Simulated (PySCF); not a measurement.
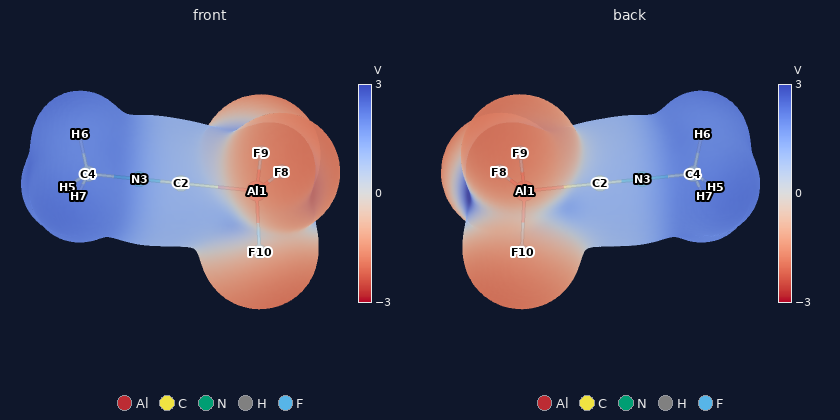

C$_{2}$H$_{3}$AlF$_{3}$N (SMILES C[N+]#[C-]->[Al]([F])([F])[F]). The molecular electrostatic potential painted on the density surface at 0.002 e/bohr³, seen from the front and from behind; red is negative and blue positive.

Geometry: PBE0-D3(BJ)/def2-SVP.

These are results of PySCF, PBE0/pcSseg-1 Al:pcSseg-2, SCF density, gas phase, non-relativistic, not measurements.

```xyz
10

Al    0.0332    0.0010   -2.4122
C     0.0385   -0.0187   -0.3252
N     0.0169   -0.0186    0.8304
C    -0.0091   -0.0146    2.2386
H    -1.0517   -0.0442    2.5843
H     0.4740    0.8997    2.6094
H     0.5278   -0.8955    2.6164
F     1.6682    0.0000   -2.7331
F    -0.7836    1.4288   -2.6830
F    -0.7895   -1.4146   -2.7212
```

**Which sites attract a positive test charge, and which a negative one?**

A positive charge is drawn to the negative regions and a negative charge to the positive ones. The most negative region (about −1.9 V, or −44 kcal/mol for a unit charge) lies over F8, F9 and F10, the most positive (about +2.4 V, or +55 kcal/mol for a unit charge) over Al1.

Timing: the PBE0/pcSseg-1 Al:pcSseg-2 NMR shielding run behind this (10 atoms in its input) took 19 s on one thread of Arm Neoverse V1, with a peak memory of 0.88 GiB. The host was shared, so the time is rough.
